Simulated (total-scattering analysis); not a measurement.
# Thermal motion in the fcc solid solution Ni₀.₅₄Cu₀.₄₆

500 atoms of the fcc solid solution Ni₀.₅₄Cu₀.₄₆ were heated step by step at zero pressure. The method: classical molecular dynamics, EAM Cu-Ni potential (Onat and Durukanoglu, J. Phys.: Condens. Matter 26, 035404 (2014)). On the left stands the X-ray G(r) at three temperatures, each an average over 5.2 ps, on the right the mean square displacement along one direction. The run at 1720 K is left out, neither a sound crystal nor a full liquid.

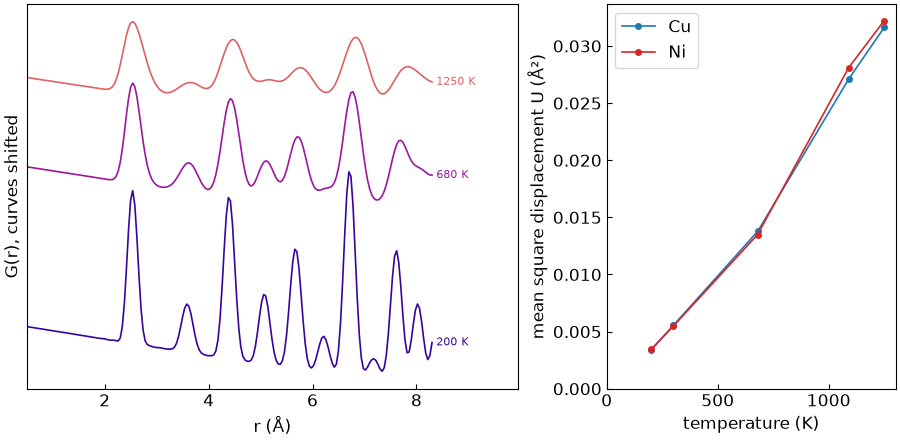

The peaks of G(r) are the distances between atoms; small ripples between them can come from the limited range of Q. Heating makes them wider and lower, since every atom swings further: U of Ni grows from 0.0034 Å² at 200 K to 0.032 Å² at 1250 K. Over that range T rises 6.2-fold and U between 9.3-fold (Ni) and 9.4-fold (Cu), more than in proportion, since the vibrations aren't quite harmonic. The motion is classical, so U goes to zero with the temperature; real atoms keep their zero-point motion. None of the runs shown melted in its few picoseconds. A small perfect crystal without a surface can be heated well beyond its melting point before it melts.

Values given without a source come from calculations.

The run (LAMMPS, dynamics of 29500 steps in all, Cu23Ni27, 500 atoms) took 26 s on 1 thread of Arm Neoverse V2, shared host.
